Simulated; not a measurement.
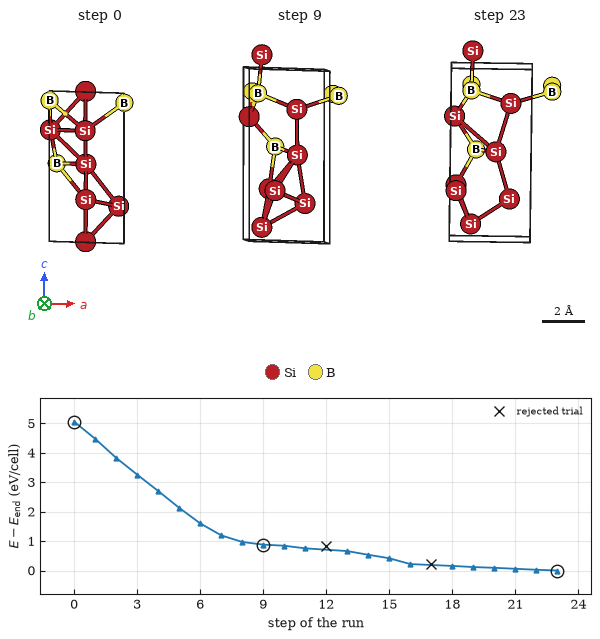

Frames of a relaxation of solid Si3B (built on the Cu3Au (L1_2)_221 type) (coarse preliminary run), marked on the history of the run. Style: ball-and-stick. Shown: the cell of the calculation, along the b axis.

These are results of DFT r2SCAN, scalar-relativistic, plane waves, PAW, not measurements.

Input
```yaml
crystal:
  lattice:
    - [-3.6124402481, 0.0550951711, -0.074777075]
    - [-0.074777075, 0.0120217069, -3.6173476856]
    - [0.1101903422, -7.261236878, 0.0240434139]
  atoms:
    - { symbol: Si, position: [0.0162478298, 0.5092794097, 0.7415792568] }
    - { symbol: Si, position: [0.9294625044, 0.5407655073, 0.2474176636] }
    - { symbol: Si, position: [0.4871670663, 0.4799949394, 1.0049011574] }
    - { symbol: Si, position: [0.4903896991, 0.4845892735, 0.5207692468] }
    - { symbol: Si, position: [0.4810083494, 1.0146872657, 0.7429232441] }
    - { symbol: Si, position: [0.4891261208, 0.9934149441, 0.2850571737] }
    - { symbol: B, position: [1.0057095313, 1.0105346556, 0.9365324519] }
    - { symbol: B, position: [1.1008888988, 0.9667340048, 0.5208198057] }
basis:
  ecutwfc: 500
kpoints:
  mp_grid: { grid: [6, 6, 4] }
hamiltonian:
  xc: r2scan
scf:
  occupations: { method: gaussian, width: 0.1 }
output:
  forces: true
  stress: true
  eigenvalues: true
relax:
  adjacent_minimum: "off"
  f_tol: 0.015
  max_steps: 120
  cell: { stress_tol: 0.15 }
```

Run as
```bash
dft run input.yaml --threads 1 --pin off --max-ram 2560MiB --backend cpu --events-out ev --progress --plain --runs-dir out
```

Describe the path.

The run was cut off at its time limit before the relaxation converged, so the last structure is only a point on the way. Over 21 accepted moves (23 points after the start) the energy falls by 5.060 eV per cell of the calculation. Largest force component: 1.6 eV/Å at the start, 0.33 eV/Å at the end. The pressure goes from 5.95 to 0.96 GPa. The line search rejected the trial steps at points 12, 17 of the run, counted from 0. The atom that moves furthest relative to the cell is Si6 (1.63 Å roughly along −a). By element the largest moves are Si 1.63 Å, B 1.50 Å. The drawn cell changes as follows: a 3.614 → 3.904 Å (+8.0 %), b 3.618 → 3.749 Å (+3.6 %), c 7.262 → 8.370 Å (+15.3 %), α 90.4° → 82.1°, β 91.7° → 90.0°, γ 87.6° → 88.0°; the volume changes by +27.9 %. Some distances before and after: Si3–B7 2.535 → 4.318 Å, Si1–Si3 2.751 → 4.525 Å, Si4–Si5 2.497 → 4.249 Å, Si1–B8 2.540 → 3.915 Å. New near contacts form: Si3–B7 (2.52 → 1.96 Å). Bond angles that change, for instance: B7–Si1–B8 171.2° → 117.0°, Si2–Si6–B8 70.0° → 121.2°, Si2–Si6–B8 62.7° → 113.6°. The space group stays P1 (No. 1). From step 0 to 9: Si3 moves most (1.41 Å), volume +24.1 %, energy −4.181 eV per cell of the calculation. From step 9 to 23: Si6 moves most (0.93 Å), volume +3.1 %, energy −0.879 eV per cell of the calculation.

Time and hardware: the r2SCAN cell relaxation behind this (8 atoms in its input) was stopped at its time limit after 19 min of wall time on one thread of Arm Neoverse V1, with a peak memory of 0.55 GiB. The host was shared, and the program was a development build.
